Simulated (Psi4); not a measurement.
# B2PLYP/cc-pVDZ (density fitting for correlation) run of C4H10O (SMILES CC(C)CO)

Aim: the energy change on altering one bond length of C4H10O at B2PLYP/cc-pVDZ (density fitting for correlation), from 2 runs. 

Program for the calculation: Psi4 1.11.

1 further run of the same task is left out (set aside as unsound or not needed).

**1. Starting point**

The species is C4H10O (15 atoms), meant as a singlet with charge 0. As SMILES, `CC(C)CO`. The coordinates come from a PBE0-D4/def2-TZVP relaxation. This is one conformer, not always the lowest.

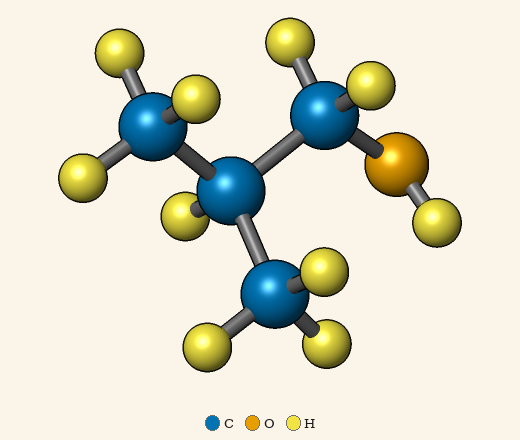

The structure, seen from a chosen angle (carbon blue, oxygen amber, hydrogen yellow).

**2. A single-point energy at B2PLYP/cc-pVDZ (density fitting for correlation)**

job.inp

```
memory 1600 MB

molecule {
  C
  C 1 R2
  C 2 R3 1 A3
  C 2 R4 3 A4 1 D4
  O 4 R5 2 A5 3 D5
  H 1 R6 2 A6 3 D6
  H 1 R7 6 A7 2 D7
  H 1 R8 7 A8 6 D8
  H 2 R9 3 A9 4 D9
  H 3 R10 2 A10 9 D10
  H 3 R11 10 A11 2 D11
  H 3 R12 10 A12 11 D12
  H 4 R13 5 A13 2 D13
  H 4 R14 13 A14 5 D14
  H 5 R15 4 A15 13 D15

  R2 = 1.521111
  R3 = 1.520866
  A3 = 111.1498
  R4 = 1.522392
  A4 = 109.68871
  D4 = -123.81078
  R5 = 1.410898
  A5 = 114.08075
  D5 = -175.06232
  R6 = 1.093431
  A6 = 111.96174
  D6 = 176.16588
  R7 = 1.092588
  A7 = 106.92454
  D7 = 121.90997
  R8 = 1.095582
  A8 = 107.5307
  D8 = -116.11377
  R9 = 1.096897
  A9 = 108.82982
  D9 = -116.84533
  R10 = 1.093141
  A10 = 111.49567
  D10 = -59.50496
  R11 = 1.094791
  A11 = 107.74272
  D11 = 121.93322
  R12 = 1.092366
  A12 = 107.82337
  D12 = 115.78254
  R13 = 1.093205
  A13 = 105.70448
  D13 = -120.44666
  R14 = 1.101707
  A14 = 107.11935
  D14 = 118.34682
  R15 = 0.959883
  A15 = 108.41079
  D15 = 171.83812
  units angstrom
  symmetry c1
}

set globals {
  basis cc-pVDZ
  puream true
  e_convergence 1e-09
  d_convergence 1e-08
  scf_type pk
  dft_radial_points 99
  dft_spherical_points 590
  num_frozen_docc 5
}

energy('b2plyp')
```

Run with:

```console
$ psi4 -i job.inp -o job.out -n 1
```

job.out (excerpt; [...] marks lines left out):

```text
[...]
  Running in c1 symmetry.
[...]
  Nuclear repulsion =  193.835856157199743
[...]
  Multiplicity = 1
[...]
  Nalpha       = 21
  Nbeta        = 21
[...]
    Number of basis functions: 120
[...]
   @RKS iter   1:  -232.88618478985217   -3.61143e-01   5.98943e-03 DIIS/ADIIS
[...]
   @RKS iter  11:  -233.15946407480359   -4.68958e-12   9.19122e-09 DIIS
[...]
    Orbital Energies [Eh]
    ---------------------
    Doubly Occupied:
       1A    -19.722834     2A    -10.660782     3A    -10.620924
       4A    -10.616945     5A    -10.614540     6A     -1.156894
       7A     -0.921148     8A     -0.794161     9A     -0.772301
      10A     -0.656123    11A     -0.588515    12A     -0.523909
      13A     -0.514962    14A     -0.500914    15A     -0.454853
      16A     -0.443410    17A     -0.437967    18A     -0.399328
      19A     -0.395984    20A     -0.377044    21A     -0.330650
[...]
  @RKS Final Energy:  -233.15946407480359
   => Energetics <=
    Nuclear Repulsion Energy =            193.8358561571997427
    One-Electron Energy =                -699.2451372099849323
    Two-Electron Energy =                 288.5772510318645914
    DFT Exchange-Correlation Energy =     -16.3274340538829499
    Empirical Dispersion Energy =           0.0000000000000000
    VV10 Nonlocal Energy =                  0.0000000000000000
    Total Energy =                       -233.1594640748035658
[...]
 Multipole Moments:
 ------------------------------------------------------------------------------------
     Multipole            Electronic (a.u.)      Nuclear  (a.u.)        Total (a.u.)
 ------------------------------------------------------------------------------------
 L = 1.  Multiply by 2.5417464519 to convert [e a0] to [Debye]
 Dipole X            :          1.2316413           -1.2386009           -0.0069595
 Dipole Y            :          4.1923963           -4.6625389           -0.4701426
 Dipole Z            :          1.1304759           -1.5353827           -0.4049069
 Magnitude           :                                                    0.6205095
[...]
```

It took 47 s on 1 thread of Intel Xeon Platinum 8488C (Sapphire Rapids), shared host; peak memory 0.81 GiB.

**3. The distorted shape, same level**

c4h10o.xyz

```xyz
15
C4H10O
C     -1.661455    -0.981358     0.505148
C     -0.422355    -0.764858    -0.350152
C      0.361745    -2.057258    -0.517252
C     -0.779355    -0.200958    -1.718452
O     -1.414655     1.058042    -1.674352
H     -2.199155    -0.047358     0.689848
H     -1.398255    -1.395258     1.481448
H     -2.349455    -1.684658     0.023148
H      0.983900     0.863600     0.742600
H      1.264445    -1.903758    -1.114352
H     -0.243655    -2.819858    -1.017752
H      0.665945    -2.461858     0.450748
H      0.132745    -0.051858    -2.302352
H     -1.396255    -0.934158    -2.262152
H     -2.282955     0.945842    -1.280852
```

run.py

```python
import numpy as np
from ase.calculators.psi4 import Psi4
from ase.io import read

mol = read('c4h10o.xyz')
calc = Psi4(atoms=mol, method='b2plyp', basis='cc-pVDZ', memory='1600MB', num_threads=1, charge=0, multiplicity=1, label='psi4-calc')
calc.psi4.set_options({'puream': True, 'e_convergence': 1e-09, 'd_convergence': 1e-08, 'scf_type': 'pk', 'dft_radial_points': 99, 'dft_spherical_points': 590, 'num_frozen_docc': 5})
mol.calc = calc

print(f'energy: {mol.get_potential_energy():.6f} eV')
```

Run with:

```console
$ python run.py
```

psi4-calc.dat (excerpt; [...] marks lines left out):

```text
[...]
  Running in c1 symmetry.
[...]
  Nuclear repulsion =  189.948552709912803
[...]
  Multiplicity = 1
[...]
  Nalpha       = 21
  Nbeta        = 21
[...]
    Number of basis functions: 120
[...]
   @RKS iter   1:  -232.55162439685753   -3.78399e-01   6.72153e-03 DIIS/ADIIS
[...]
   @RKS iter  12:  -232.98241143362370   -1.07718e-11   7.96798e-09 DIIS
[...]
    Orbital Energies [Eh]
    ---------------------
    Doubly Occupied:
       1A    -19.732995     2A    -10.701818     3A    -10.684226
       4A    -10.640375     5A    -10.637150     6A     -1.167781
       7A     -0.936804     8A     -0.815276     9A     -0.791913
      10A     -0.648733    11A     -0.588266    12A     -0.540090
      13A     -0.531955    14A     -0.508031    15A     -0.473303
      16A     -0.460290    17A     -0.454014    18A     -0.422470
      19A     -0.399529    20A     -0.349450    21A     -0.258103
[...]
  @RKS Final Energy:  -232.98241143362370
   => Energetics <=
    Nuclear Repulsion Energy =            189.9485527099128035
    One-Electron Energy =                -690.7123571715625303
    Two-Electron Energy =                 284.0029909287000578
    DFT Exchange-Correlation Energy =     -16.2215979006740305
    Empirical Dispersion Energy =           0.0000000000000000
    VV10 Nonlocal Energy =                  0.0000000000000000
    Total Energy =                       -232.9824114336236960
[...]
 Multipole Moments:
 ------------------------------------------------------------------------------------
     Multipole            Electronic (a.u.)      Nuclear  (a.u.)        Total (a.u.)
 ------------------------------------------------------------------------------------
 L = 1.  Multiply by 2.5417464519 to convert [e a0] to [Debye]
 Dipole X            :         -1.9998203            1.1338942           -0.8659261
 Dipole Y            :          2.4770625           -3.7380635           -1.2610010
 Dipole Z            :         -3.0472828            2.8277790           -0.2195038
 Magnitude           :                                                    1.5453587
[...]
```

On the terminal:

```text
energy: -6346.981458 eV
```

Run time: 52 s. Hardware: 1 thread of Intel Xeon Platinum 8488C (Sapphire Rapids), shared host; peak memory 0.82 GiB.

**4. What came out**

At B2PLYP/cc-pVDZ (density fitting for correlation), 5 core orbitals frozen:

```
                                                         quantity          value
                                        first shape: total energy  -233.41134 Eh
                   first shape: HOMO energy (SCF part's orbitals)       -9.00 eV
                   first shape: LUMO energy (SCF part's orbitals)        2.75 eV
                 first shape: HOMO–LUMO gap (SCF part's orbitals)       11.74 eV
                                    distorted shape: total energy  -233.24727 Eh
               distorted shape: HOMO energy (SCF part's orbitals)       -7.02 eV
               distorted shape: LUMO energy (SCF part's orbitals)       -1.23 eV
             distorted shape: HOMO–LUMO gap (SCF part's orbitals)        5.79 eV
energy change with the C2–H9 bond stretched from 1.097 to 2.413 Å       4.464 eV
```

What this shows: With the C2–H9 bond stretched from 1.097 to 2.413 Å the energy rises by 4.46 eV (431 kJ/mol). The first shape isn't relaxed at this level, so the change isn't measured from a minimum. A restricted reference can't describe the breaking bond well at this length.
